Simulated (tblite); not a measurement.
**Run report: C₅H₁₃NSi, geometry relaxation (part 1 of 2)**

C₅H₁₃NSi, computed with GFN2-xTB geometry optimisation, gas phase (tblite 0.8.0).

It belongs to a series of runs on one base structure; here: H on Si replaced by CH3.

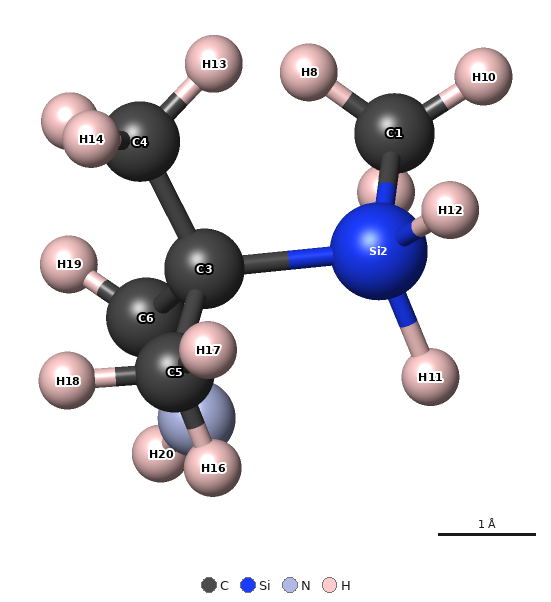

Fig. 1: The starting structure (ball-and-stick view, seen at a tilt; atoms are numbered from 1 in the order of the input). Bond lengths as drawn: C–C 1.51 to 1.52 Å, C–H 1.06 to 1.12 Å, C–N 1.26 Å, C–Si 1.85 to 1.88 Å, H–N 1.03 Å and H–Si 1.46 to 1.47 Å.

## Input
```
{"job": {"kind": "relax", "xc": "GFN2-xTB", "basis": "xTB"}, "charge": 0, "multiplicity": 1}
C      2.086900    -0.974100     0.680900
Si     0.690100     0.138900     1.274200
C     -0.396600     0.412800    -0.191600
C      0.352000     1.006800    -1.363500
C     -1.663100     1.182400     0.158900
C     -0.877200    -0.948300    -0.630100
N     -1.425600    -1.657500     0.261700
H      2.189600    -0.774500    -0.389900
H      1.700300    -2.021000     0.783500
H      3.031200    -0.815100     1.218400
H     -0.089000    -0.560100     2.309600
H      1.188700     1.380100     1.859600
H      1.413200     1.181000    -1.069600
H     -0.052800     1.957500    -1.709100
H      0.339800     0.256400    -2.193000
H     -2.263900     0.662600     0.936300
H     -1.490700     2.217200     0.471200
H     -2.276000     1.190800    -0.773400
H     -0.711900    -1.229200    -1.642800
H     -1.750200    -2.595900     0.005700
```

The first line tells a small driver script what to run in tblite; the rest is the geometry in Å.

Machine: 1 CPU thread, shared host.

Launch command:
```bash
OMP_NUM_THREADS=1 python <driver script> task.json out
```

## What the program printed
```
step      E/eV     max force
  0    -596.58838    2.242
  1    -596.76609    1.560
  2    -596.81668    1.239
  3    -596.86084    0.576
  4    -596.90935    0.558
  5    -596.93084    0.474
  6    -596.94211    0.215
  7    -596.94975    0.165
  8    -596.95716    0.281
  9    -596.96417    0.275
 10    -596.97059    0.178
 11    -596.97649    0.183
 12    -596.98170    0.192
 13    -596.98640    0.201
 14    -596.99092    0.149
 15    -596.99529    0.176
 16    -596.99925    0.150
 17    -597.00206    0.128
 18    -597.00372    0.093
 19    -597.00483    0.081
 20    -597.00589    0.073
 21    -597.00716    0.097
 22    -597.00871    0.116
 23    -597.01039    0.108
 24    -597.01196    0.119
 25    -597.01343    0.081
 26    -597.01506    0.091
 27    -597.01704    0.107
 28    -597.01909    0.112
 29    -597.02072    0.091
 30    -597.02191    0.065
 31    -597.02309    0.086
 32    -597.02452    0.095
 33    -597.02602    0.105
 34    -597.02718    0.066
 35    -597.02797    0.066
 36    -597.02870    0.059
 37    -597.02958    0.083
 38    -597.03046    0.080
 39    -597.03118    0.058
 40    -597.03173    0.049
 41    -597.03222    0.044
 42    -597.03269    0.055
 43    -597.03311    0.046
 44    -597.03353    0.053
 45    -597.03402    0.056
 46    -597.03464    0.072
 47    -597.03532    0.082
 48    -597.03597    0.081
 49    -597.03656    0.063
 50    -597.03719    0.069
 51    -597.03798    0.094
 52    -597.03899    0.089
 53    -597.04030    0.105
 54    -597.04208    0.112
 55    -597.04449    0.129
 56    -597.04671    0.251
 57    -597.04637    0.323
 58    -597.05339    0.150
 59    -597.05709    0.152
 60    -597.06675    0.428
 61    -597.07343    0.236
 62    -597.08230    0.177
 63    -597.08483    0.771
 64    -597.10246    0.173
 65    -597.10870    0.146
 66    -597.10795    0.614
 67    -597.11932    0.177
 68    -597.12300    0.184
 69    -597.13292    0.309
 70    -597.13658    0.215
 71    -597.14144    0.147
 72    -597.14620    0.155
 73    -597.14962    0.118
 74    -597.15177    0.112
 75    -597.15375    0.116
 76    -597.15515    0.131
 77    -597.15693    0.149
 78    -597.15965    0.115
 79    -597.16252    0.148
 80    -597.16399    0.078
 81    -597.16482    0.053
 82    -597.16536    0.057
 83    -597.16595    0.058
 84    -597.16673    0.094
 85    -597.16762    0.073
 86    -597.16861    0.081
 87    -597.16962    0.082
 88    -597.17095    0.102
 89    -597.17241    0.098
 90    -597.17370    0.069
 91    -597.17450    0.056
 92    -597.17515    0.067
 93    -597.17591    0.096
 94    -597.17706    0.102
 95    -597.17892    0.117
 96    -597.18041    0.108
 97    -597.18220    0.143
 98    -597.18485    0.154
 99    -597.18713    0.248
100    -597.18991    0.133
101    -597.19173    0.102
102    -597.19412    0.077
103    -597.19545    0.062
104    -597.19646    0.121
105    -597.19678    0.154
106    -597.19715    0.059
107    -597.19768    0.055
108    -597.19824    0.100
109    -597.19870    0.127
110    -597.19912    0.053
111    -597.19950    0.043
112    -597.19993    0.063
113    -597.20034    0.061
114    -597.20073    0.033
115    -597.20101    0.034
116    -597.20127    0.039
117    -597.20149    0.032
118    -597.20170    0.033
119    -597.20193    0.029
120    -597.20218    0.038
121    -597.20242    0.030
122    -597.20262    0.026
123    -597.20277    0.029
124    -597.20293    0.031
125    -597.20312    0.036
126    -597.20334    0.029
127    -597.20355    0.028
128    -597.20375    0.043
129    -597.20391    0.031
130    -597.20405    0.025
131    -597.20415    0.032
132    -597.20427    0.044
133    -597.20442    0.044
134    -597.20466    0.041
135    -597.20494    0.040
136    -597.20518    0.030
137    -597.20531    0.042
138    -597.20540    0.019
139    -597.20548    0.020
140    -597.20554    0.018
141    -597.20558    0.015
142    -597.20562    0.013
143    -597.20566    0.013
144    -597.20570    0.015
145    -597.20574    0.020
146    -597.20578    0.016
147    -597.20584    0.017
148    -597.20590    0.017
149    -597.20595    0.018
150    -597.20599    0.019
151    -597.20604    0.014
152    -597.20608    0.014
153    -597.20611    0.018
154    -597.20613    0.015
155    -597.20614    0.010
```

## Trajectory as extended XYZ (Å, eV, eV/Å), 11 of the 156 frames kept, from step=0 to step=155
```
20
Properties=species:S:1:pos:R:3:forces:R:3 step=0 energy=-596.58838
C     2.0869   -0.9741    0.6809   -0.3400  -0.6300  -0.1680
Si    0.6901    0.1389    1.2742    0.3310  -0.4140   1.9410
C    -0.3966    0.4128   -0.1916   -1.1630  -0.3860  -1.1620
C     0.3520    1.0068   -1.3635    1.0660   0.0560  -0.4690
C    -1.6631    1.1824    0.1589   -1.0440   0.0310  -0.4730
C    -0.8772   -0.9483   -0.6301   -0.4760  -0.0280   2.1910
N    -1.4256   -1.6575    0.2617    0.0990  -0.2770  -0.4240
H     2.1896   -0.7745   -0.3899    0.5090  -0.2870   0.2910
H     1.7003   -2.0210    0.7835    0.8100   0.8300  -0.0240
H     3.0312   -0.8151    1.2184   -0.4750  -0.3550  -0.3970
H    -0.0890   -0.5601    2.3096    0.0840   0.1390  -0.0670
H     1.1887    1.3801    1.8596    0.0550   0.2600  -0.1140
H     1.4132    1.1810   -1.0696   -0.6340   0.0440  -0.4990
H    -0.0528    1.9575   -1.7091   -0.0370  -0.1610  -0.0190
H     0.3398    0.2564   -2.1930    0.2240   0.9780   0.3310
H    -2.2639    0.6626    0.9363    0.5950   0.3310  -0.4850
H    -1.4907    2.2172    0.4712    0.1380  -0.3110  -0.0590
H    -2.2760    1.1908   -0.7734    0.1150   0.2630   0.6670
H    -0.7119   -1.2292   -1.6428    0.0470  -0.4130  -0.9310
H    -1.7502   -2.5959    0.0057    0.0960   0.3320  -0.1280
20
Properties=species:S:1:pos:R:3:forces:R:3 step=16 energy=-596.99925
C     2.0854   -1.0146    0.7054    0.0470   0.0010  -0.0010
Si    0.6621    0.0898    1.3108    0.0600  -0.0580   0.0480
C    -0.4458    0.3588   -0.2417   -0.0230   0.1350  -0.0600
C     0.3356    1.0396   -1.3742    0.0240   0.0600  -0.1010
C    -1.6728    1.2032    0.1154   -0.0560   0.0370   0.0590
C    -0.9169   -1.0045   -0.6039   -0.0060  -0.0770   0.0470
N    -1.4448   -1.7290    0.2813    0.0330   0.0910  -0.0560
H     2.3058   -0.8207   -0.3409    0.0520  -0.0330   0.0180
H     1.8282   -2.0654    0.7940   -0.0270   0.0030   0.0110
H     2.9993   -0.8553    1.2683   -0.0340   0.0100   0.0390
H    -0.0795   -0.5090    2.4104   -0.0580  -0.0560   0.0210
H     1.1665    1.3986    1.7447    0.0490   0.1000  -0.0590
H     1.3582    1.2712   -1.0868    0.0500   0.0110   0.0610
H    -0.1300    1.9795   -1.6628   -0.0600  -0.0090   0.0110
H     0.3908    0.4183   -2.2659   -0.0520  -0.0900  -0.0280
H    -2.2325    0.7253    0.9126   -0.0290  -0.0350   0.0320
H    -1.3787    2.1973    0.4481    0.0420  -0.0460  -0.0100
H    -2.3315    1.3105   -0.7483    0.0330   0.0000   0.0130
H    -0.7552   -1.3372   -1.6409   -0.0040   0.0560  -0.0340
H    -1.7494   -2.6458   -0.0286   -0.0390  -0.1010  -0.0100
20
Properties=species:S:1:pos:R:3:forces:R:3 step=31 energy=-597.02309
C     2.1200   -1.0382    0.7652    0.0260  -0.0160   0.0120
Si    0.6851    0.0929    1.2695   -0.0320   0.0200   0.0130
C    -0.4595    0.3582   -0.2572   -0.0100   0.0260  -0.0360
C     0.2939    1.0498   -1.4043   -0.0210  -0.0170  -0.0110
C    -1.6680    1.2086    0.1560    0.0270  -0.0140   0.0110
C    -0.9369   -0.9997   -0.6323    0.0170  -0.0010  -0.0150
N    -1.4422   -1.7530    0.2412   -0.0140   0.0440  -0.0460
H     2.4440   -0.8570   -0.2548    0.0140  -0.0180  -0.0090
H     1.8309   -2.0804    0.8453   -0.0180  -0.0350  -0.0480
H     2.9761   -0.8918    1.4137    0.0300   0.0130   0.0340
H    -0.0749   -0.4895    2.3678   -0.0030   0.0370   0.0530
H     1.2049    1.4320    1.5880    0.0160   0.0240   0.0660
H     1.3103    1.3202   -1.1172   -0.0630   0.0190  -0.0200
H    -0.2201    1.9627   -1.7022    0.0460  -0.0420  -0.0330
H     0.3635    0.4015   -2.2778    0.0020   0.0300  -0.0010
H    -2.2273    0.7113    0.9441    0.0110  -0.0090  -0.0400
H    -1.3352    2.1776    0.5245   -0.0250  -0.0300  -0.0210
H    -2.3310    1.3681   -0.6977    0.0290  -0.0110   0.0800
H    -0.7903   -1.2988   -1.6826   -0.0300   0.0050  -0.0090
H    -1.7486   -2.6635   -0.0923   -0.0020  -0.0250   0.0210
20
Properties=species:S:1:pos:R:3:forces:R:3 step=46 energy=-597.03464
C     2.1390   -1.0599    0.8092   -0.0260   0.0080   0.0180
Si    0.7053    0.1023    1.2457   -0.0020   0.0570   0.0440
C    -0.4499    0.3573   -0.2808    0.0220  -0.0310   0.0260
C     0.2637    1.0553   -1.4468    0.0210   0.0000   0.0110
C    -1.6492    1.1914    0.1854   -0.0030  -0.0010   0.0030
C    -0.9452   -0.9919   -0.6665   -0.0350   0.0430  -0.0190
N    -1.4336   -1.7532    0.2078   -0.0130  -0.0440   0.0030
H     2.5505   -0.8611   -0.1764   -0.0120  -0.0140   0.0180
H     1.8156   -2.0956    0.8386    0.0060   0.0020  -0.0480
H     2.9401   -0.9476    1.5319    0.0190  -0.0170  -0.0030
H    -0.0609   -0.4041    2.3825    0.0120  -0.0080  -0.0340
H     1.2419    1.4408    1.5649   -0.0070  -0.0280  -0.0250
H     1.2579    1.3989   -1.1682    0.0020   0.0270   0.0230
H    -0.3002    1.9235   -1.7811   -0.0150  -0.0050  -0.0340
H     0.3784    0.3830   -2.2964    0.0160   0.0110  -0.0040
H    -2.1911    0.6592    0.9607   -0.0070  -0.0140   0.0230
H    -1.3145    2.1444    0.5856    0.0110   0.0360   0.0010
H    -2.3344    1.3846   -0.6396   -0.0010  -0.0100  -0.0350
H    -0.8500   -1.2635   -1.7303   -0.0070  -0.0150   0.0090
H    -1.7687   -2.6530   -0.1293    0.0180   0.0010   0.0220
20
Properties=species:S:1:pos:R:3:forces:R:3 step=62 energy=-597.08230
C     2.1184   -1.1007    0.8050    0.0100  -0.0550  -0.0040
Si    0.7352    0.1173    1.2485    0.0080  -0.1220  -0.1280
C    -0.4248    0.3538   -0.2749   -0.0410   0.0350  -0.0440
C     0.2601    1.0650   -1.4476   -0.0430   0.0480   0.0170
C    -1.6284    1.1851    0.1878    0.0160   0.0030   0.0100
C    -0.9620   -0.9770   -0.6607   -0.0680  -0.0770   0.0050
N    -1.3508   -1.7642    0.2406    0.1220   0.0500   0.0250
H     2.6634   -0.7582   -0.0703    0.0090  -0.0830  -0.0190
H     1.7086   -2.0852    0.5969    0.0050   0.0450  -0.0810
H     2.8365   -1.2245    1.6095   -0.0490   0.1070   0.0340
H    -0.0460   -0.3377    2.3872   -0.0280  -0.0360   0.1060
H     1.3082    1.4454    1.5052    0.0480   0.0820   0.0530
H     1.0263    1.7382   -1.0768    0.1240   0.0500  -0.0090
H    -0.4519    1.6796   -1.9999   -0.0420  -0.1300  -0.0700
H     0.7244    0.3691   -2.1482   -0.0240   0.0000   0.1570
H    -2.1365    0.6678    0.9979    0.0100   0.1080   0.0070
H    -1.2959    2.1639    0.5266   -0.0670  -0.0150   0.0260
H    -2.3374    1.3180   -0.6307    0.0020   0.0420   0.0150
H    -1.0135   -1.1913   -1.7391    0.0120  -0.0460  -0.0140
H    -1.7392   -2.6538   -0.0603   -0.0040  -0.0070  -0.0860
```

Time and hardware: the GFN2-xTB geometry optimisation behind this (20 atoms in its input) took 1.2 s of wall time on one thread of Arm Neoverse V1, with a peak memory of 0.18 GiB. The machine was shared, so the time is rough.
